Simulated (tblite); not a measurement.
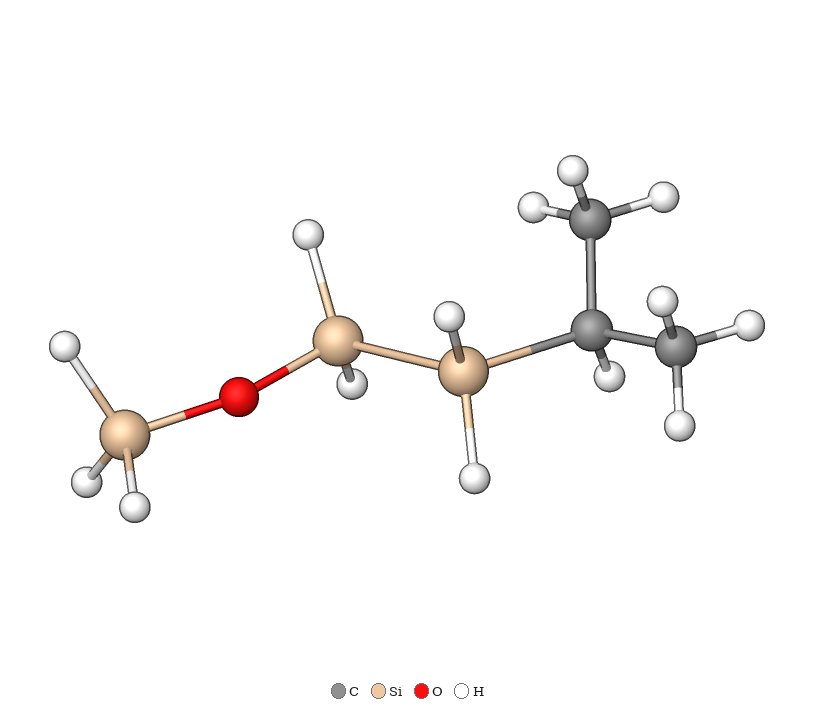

Figure made from data computed with tblite.

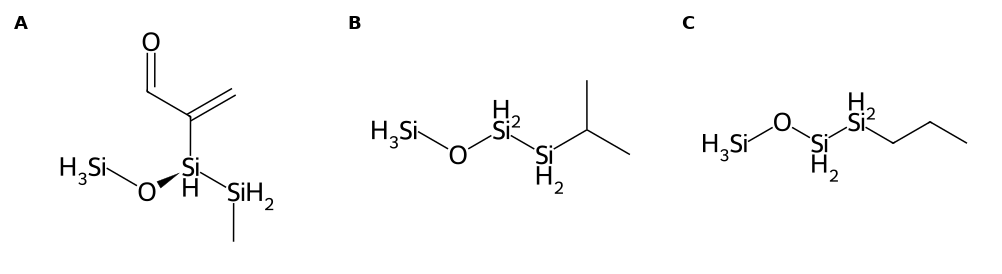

Which structural formula matches the 3D model?

B, `CC(C)[SiH2][SiH2]O[SiH3]`.

Time and hardware: 3 timed runs behind this (inputs of 21 atoms) took 4.1 to 5.8 s of wall time each, on one thread of Intel Xeon at 2.5 GHz. The hosts were shared, so the times are rough.
